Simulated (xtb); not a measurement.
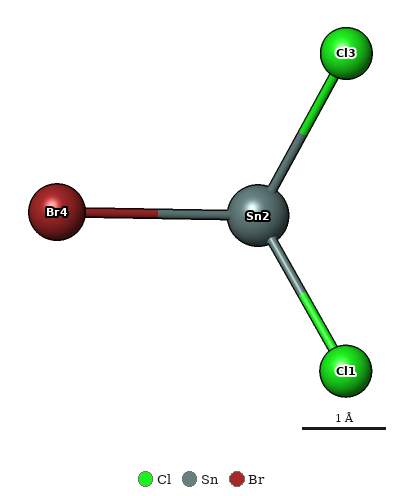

Figure 1. The structure (ball-and-stick view, seen on its broad side; atoms are numbered from 1 in the order of the input). Sticks mark near contacts.

# Property calculation, with input and output: SnBrCl2 (charge −1)

The run: property calculation of SnBrCl2, charge −1. Method and program: GFN1-xTB, ALPB solvent cs2 (xtb 6.7.1).

The geometry was optimised with GFN2-xTB.

The input (mol.json):
```
{"schema_name": "qcschema_molecule", "schema_version": 2, "symbols": ["Cl", "Sn", "Cl", "Br"], "geometry": [2.47055991, 0.98768237, 3.34848131, -1.06655009, -0.22371145, 0.74123184, 0.12693668, -4.08284967, -1.36298197, -1.4260667, 3.20492637, -2.76490176], "molecular_charge": -1, "molecular_multiplicity": 1}
```

Launched with:
```bash
xtb mol.json --gfn 1 --alpb cs2 reference --json --pop --fod > out.txt
```

Log:
```
* xtb version 6.7.1
########################################################################
[ERROR] Program stopped due to fatal error
-2- reading geometry input 'mol.json' failed
-1- JSON support not enabled
########################################################################
```

Standard error:
```
ERROR STOP
Error termination. Backtrace:
abnormal termination of xtb
```

What the run reported:

- outcome: refused by the program
- hardware: 1 thread of Arm Neoverse V2, 24 GiB of memory available, shared host

The program refused the input.

The xtb run behind this (4 atoms in its input) lasted 0.02 s of wall time on one thread of Arm Neoverse V2. The machine was shared with other jobs.
